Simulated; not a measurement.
## Os: single-point calculation

Os (Pm-3m, 1 atom in the cell), computed with DFT, PBEsol, plane waves, PAW, no spin polarisation.

Figures and captions count atoms from 1; the log counts them from 0 in places.

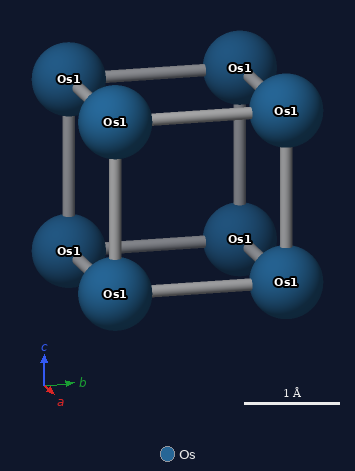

*The structure as given in the input (ball-and-stick view of the cell of the calculation, seen slightly off an axis; atoms are numbered from 1 in the order of the input). An atom can appear more than once, as a periodic image.*

Near neighbours in the periodic cell (some may lie outside the picture): Os has 6 Os at 1.87 Å.

**Input file**
```yaml
crystal:
  lattice:
    - [1.8651021836, 0.0, 0.0]
    - [0.0, 1.8651021836, 0.0]
    - [0.0, 0.0, 1.8651021836]
  atoms:
    - { symbol: Os, position: [0.0, 0.0, 0.0] }
kpoints:
  mp_grid: { grid: [22, 22, 22] }
  band_path:
    path:
      - [0.0, 0.0, 0.0]
      - [0.0, 0.5, 0.0]
      - [0.5, 0.5, 0.0]
      - [0.0, 0.0, 0.0]
      - [0.5, 0.5, 0.5]
      - [0.0, 0.5, 0.0]
      - [0.5, 0.5, 0.5]
      - [0.5, 0.5, 0.0]
    npoints: 8
scf:
  occupations: { method: fermi_dirac, width: 0.1 }
hamiltonian:
  xc: pbesol
  pseudopotentials: { kind: paw }
output:
  forces: true
  stress: true
  eigenvalues: true
  populations: true
  write_density: true
  write_potential: true
  elf: true
  volumetric_format: npy
```

Hardware: 1 thread of Arm Neoverse V1, 112 GiB of memory available, shared host.

Launched with:
```bash
dft run input.yaml --threads 1 --pin off --max-ram 2048MiB --backend cpu --events-out ev --progress --plain --runs-dir out
```

**What the program printed**
```
Engine: dft, aarch64-unknown-linux-gnu
Pseudopotentials: kind: paw
Pseudopotential: Os, paw, valence charge 16, recommended cutoff 420 eV (normal), Os.paw
Functional definition: PBEsol
  exchange = pbesol_x
  correlation = pbesol_c
Crystal: 1 atoms, lattice volume = 6.488 Å³
Basis set: ecut = 420 eV, 123 PW (Γ), exchange–correlation on 30×30×30 points (8 copies of the dense FFT grid, shifted against one another)
Bands: 12, of which v1, the nominal top of the filled ones, is band 8 counted from 1 (7 counted from 0)
Symmetry: 48 space group operations
Space group: Pm-3m (ITA 221), of the structure as read, at distance tolerance 1.9e-5 Å
k-points: 364 of 10648
Non-local potential: Os, projectors of the file, l = 0: 3, l = 1: 2, l = 2: 2, l = 3: 1
PAW form: soft (Blöchl's): semilocal exchange-correlation on the pseudo side does not see the compensation charge
PAW frozen core: Os, regenerated for the run's functional, and the local potential with it (the file was generated under x = pbe(κ = 0.804, μ = 0.2195149727645171), c = pbe(β = 0.06672455060314922))
PAW one-centre angular grid: Os, 590 points (default); XC on 64 Gauss nodes
Initial density: superposition of atomic densities (neutral atoms: chi_scale 0, normalization atom), corrected by the library's trained network
Initial wavefunctions: pseudopotential atomic-orbital guess
Functional: x = pbesol(κ = 0.804, μ = 0.12345679012345678), c = pbesol(β = 0.046)
SCF iter   1: F=—  HF=-11223.217602 eV  |F-HF|=—  |Δ(HF+E_count)|=         —  Δρ=2.62e-1  dr2=2.65e0  ethr=1.77e-3  ⟨swp⟩=5.3  Hψ=27381  notcnv=0
preconditioner: auto → none  [metal: Δε(μ)=0.056 eV  Ē_g=23.913 eV  σ=0.100 eV  W_gap=0.14  n_scr=0 (ndim 8)  ℏωp=41.2 eV  f_vac=0.000  D(μ)=0.32/eV (n_scr^D=0)]
SCF iter   2: F=—  HF=-11222.091846 eV  |F-HF|=—  |Δ(HF+E_count)|=    1.13e0  Δρ=9.15e-2  dr2=1.79e-1  ethr=1.77e-3  ⟨swp⟩=3.1  Hψ=12494  notcnv=0  defer=41
SCF iter   3: F=—  HF=-11222.062164 eV  |F-HF|=—  |Δ(HF+E_count)|=   2.97e-2  Δρ=2.42e-2  dr2=7.28e-3  ethr=1.12e-3  ⟨swp⟩=2.1  Hψ=7264  notcnv=0  defer=41
SCF iter   4: F=—  HF=-11222.063784 eV  |F-HF|=—  |Δ(HF+E_count)|=   1.62e-3  Δρ=1.30e-3  dr2=1.69e-5  ethr=4.55e-5  ⟨swp⟩=1.5  Hψ=5176  notcnv=0  defer=41
SCF iter   5: F=—  HF=-11222.063833 eV  |F-HF|=—  |Δ(HF+E_count)|=   4.87e-5  Δρ=2.06e-4  dr2=5.64e-7  ethr=1.05e-7  ⟨swp⟩=2.1  Hψ=6851  notcnv=0  defer=41
SCF iter   6: F=-11222.063833 eV  HF=-11222.063833 eV  |F-HF|=1.61e-8  |Δ(HF+E_count)|=   2.50e-7  Δρ=4.70e-5  dr2=3.14e-8  ethr=6.25e-10  ⟨swp⟩=11.0  Hψ=30872  notcnv=0
SCF 1 converged in 6 iterations: F = -11222.063833 eV  dr2 = 3.14e-8
  greatest PAW one-centre occupation: 1.030 electrons in one spin orbital (limit 2), on the Os atom at site 0 (counted from 0), in its partial waves of l = 1
```

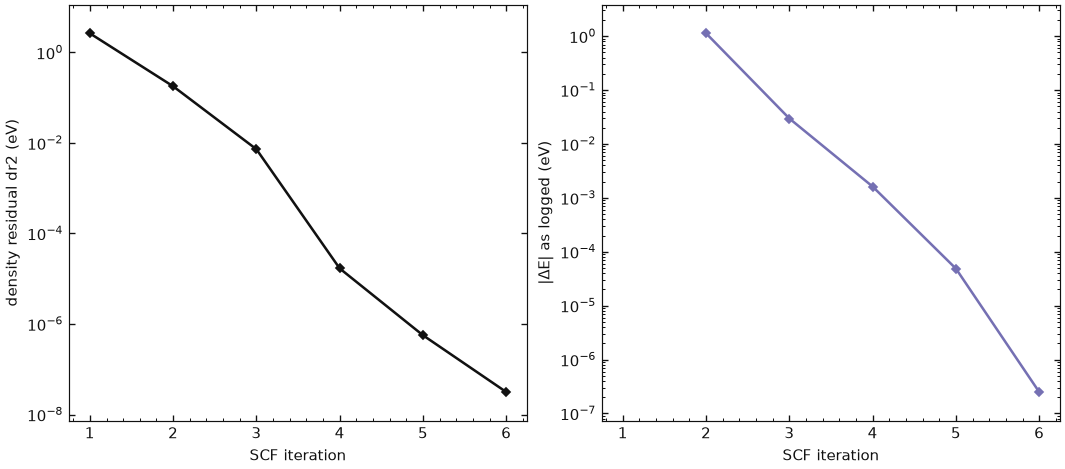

*Convergence of the self-consistent field: density residual dr2 and size of the energy change against the SCF iteration.*

The residual falls at every step.

```
NSCF: frozen V_eff on 57 k-points
SCF converged after 6 iterations
Free energy (F): -11222.063833 eV
Harris-Foulkes:  -11222.063833 eV  (|F-HF|=1.61e-8)
Internal energy: -11222.051523 eV  (E = F + TS)
E sigma→0 (E₀):  -11222.057678 eV
Entropy (-TS):   -0.012310 eV (-12.310 meV/atom)
Fermi energy:    61.035341 eV
--- Per-component energies (eV) ---
  E_band       = 400.961998
  E_kinetic    = 656.239399
  E_local      = -96.370383  (includes V_loc(G=0)·N_el)
  E_nonlocal   = 27.122923
  E_hartree    = 181.430781
  E_xc         = -286.419877
  E_vxc        = -311.196036  (∫ρ·V_xc dr)
  E_paw        = -8900.392599  (= ΣΔE_a)
  E_vpaw       = -237.695683  (= ΣTr[D̂ρ^β])
  E_aug_tail   = -0.000077  (compensation charges beyond the density's cutoff)
  E_ewald      = -2803.909623
  E_core_change = 0.247933  (= ΣΔE_core)
  E_smearing   = -0.012310  (= −TS)
  E_closure    = 0.000000  (closes the sum)
  Σ components = -11222.063833   (vs F -11222.063833, Δ=0.00e0)
--- Forces (eV/Å), atoms counted from 1 ---
  atom   1  Os    -0.00000000     0.00000000     0.00000000
  max |Σ_I F_I| component: 3.29e-32 eV/Å
--- Stress (GPa, compression-positive) ---
     2054.724568       0.000000       0.000000
        0.000000    2054.724568       0.000000
        0.000000       0.000000    2054.724568
  P = ⅓ Tr σ = 2054.7246 GPa (20547.246 kbar)
--- Band table (eV; the first three rows and the last of 364) ---
  k-point 0: bands = ["-32.9393", "14.3428", "14.3428", "14.3428", "41.2882", "41.2882", "43.6844", "69.2999", "69.2999", "69.2999", "83.9790", "83.9790"]
  k-point 1: bands = ["-32.8993", "13.9676", "14.3698", "14.3698", "41.3383", "41.6703", "43.9348", "68.7426", "68.7426", "69.3350", "83.1896", "84.4692"]
  k-point 2: bands = ["-32.7818", "12.9363", "14.4493", "14.4493", "41.4863", "42.4963", "44.9024", "67.3123", "67.3123", "69.4382", "81.3203", "85.6571"]
  k-point 363: bands = ["-26.5711", "6.2895", "6.2895", "6.2895", "41.1743", "41.1743", "41.1743", "59.5372", "80.4802", "80.4802", "93.7974", "93.7974"]
--- Löwdin populations: 1 site ---
  site symbol       q [e]
     0     Os     15.8635
  spilling = 0.008532 (of n_electrons = 16.000000)
```

**File populations.tsv**
```
# site	symbol	l	j	q
# orbitals = lowdin
# n_electrons = 16.000000
# spilling = 0.008532
0	Os	0_5S	-	1.899235
0	Os	0_6S	-	0.616692
0	Os	1_5P	-	5.884981
0	Os	2_5D	-	7.462579
```

**File rho_z.tsv**
```
# z_ang	rho[e/angstrom^3]
# format = dft-planar-average/11
# lattice	1.865102184	0.000000000	0.000000000
# lattice	0.000000000	1.865102184	0.000000000
# lattice	0.000000000	0.000000000	1.865102184
# sites	1
# site	76	0.000000000	0.000000000	0.000000000
0.000000	3.900061e0
0.124340	3.786956e0
0.248680	3.449661e0
0.373020	2.917855e0
0.497361	2.289955e0
0.621701	1.709063e0
0.746041	1.295284e0
0.870381	1.097006e0
0.994721	1.097006e0
1.119061	1.295284e0
1.243401	1.709063e0
1.367742	2.289955e0
1.492082	2.917855e0
1.616422	3.449661e0
1.740762	3.786956e0
```

**File v_z.tsv**
```
# z_ang	v_es[eV]	v_tot[eV]
# format = dft-planar-average/11
# xc	pbesol
# density_cutoff_ev	1680
# datasets	Os=:simpson_from_first_knot:soft:shift=-879679
# lattice	1.865102184	0.000000000	0.000000000
# lattice	0.000000000	1.865102184	0.000000000
# lattice	0.000000000	0.000000000	1.865102184
# sites	1
# site	76	0.000000000	0.000000000	0.000000000
0.000000	1.674815e1	-6.505728e0
0.124340	1.754731e1	-5.474377e0
0.248680	1.986528e1	-2.454611e0
0.373020	2.346829e1	2.335302e0
0.497361	2.801867e1	8.411306e0
0.621701	3.298803e1	1.496260e1
0.746041	3.757661e1	2.079574e1
0.870381	4.050206e1	2.429242e1
0.994721	4.050206e1	2.429242e1
1.119061	3.757661e1	2.079574e1
1.243401	3.298803e1	1.496260e1
1.367742	2.801867e1	8.411306e0
1.492082	2.346829e1	2.335302e0
1.616422	1.986528e1	-2.454611e0
1.740762	1.754731e1	-5.474377e0
```

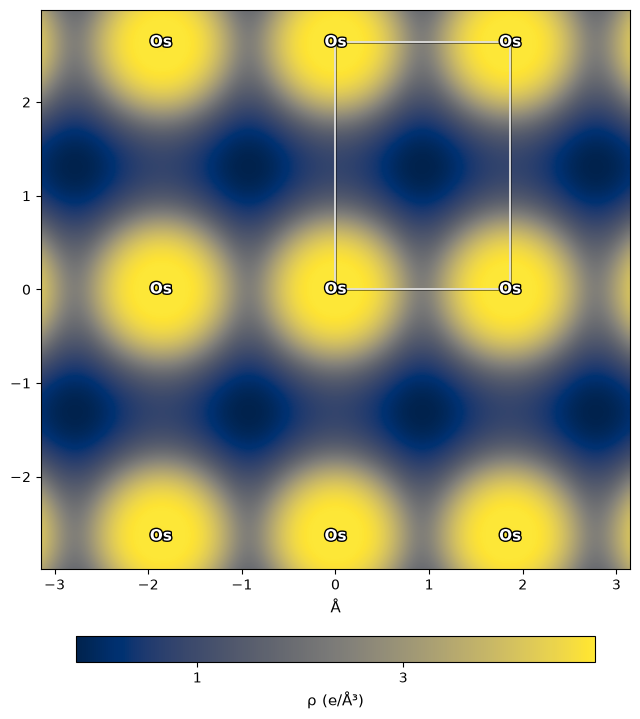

*Valence charge density (pseudo) on the (101) plane of the conventional cell.*

The section cuts through Os sites. Os–Os (1.87 Å): ρ at the midpoint is about 2.2 e/Å³. Away from the nuclei the density in this plane falls to 0.52 e/Å³ at its lowest. In a PAW calculation such maps are meaningful between the atoms, not at the nuclei.

**Key numbers**

```json
{"quantity": "outcome", "value": "converged"}
{"quantity": "space group (tolerance 0.01 Å)", "value": "Pm-3m (221)"}
{"quantity": "electrons treated", "value": "16"}
{"quantity": "free energy", "value": "−11222.0638 eV"}
{"quantity": "Fermi energy", "value": "61.035 eV"}
{"quantity": "pressure", "value": "2054.72 GPa"}
{"quantity": "largest force (length of the vector)", "value": "under 0.001 eV/Å"}
{"quantity": "wall time", "value": "4.7 s"}
{"quantity": "peak memory", "value": "0.29 GiB"}
```

**Notes**

Settings chosen away from the usual ones: kpoints.mp_grid.grid = [22, 22, 22]. Spin–orbit coupling is left out, which matters for Os. The cell is under a pressure of 2055 GPa at this level, so it is not at its equilibrium volume.
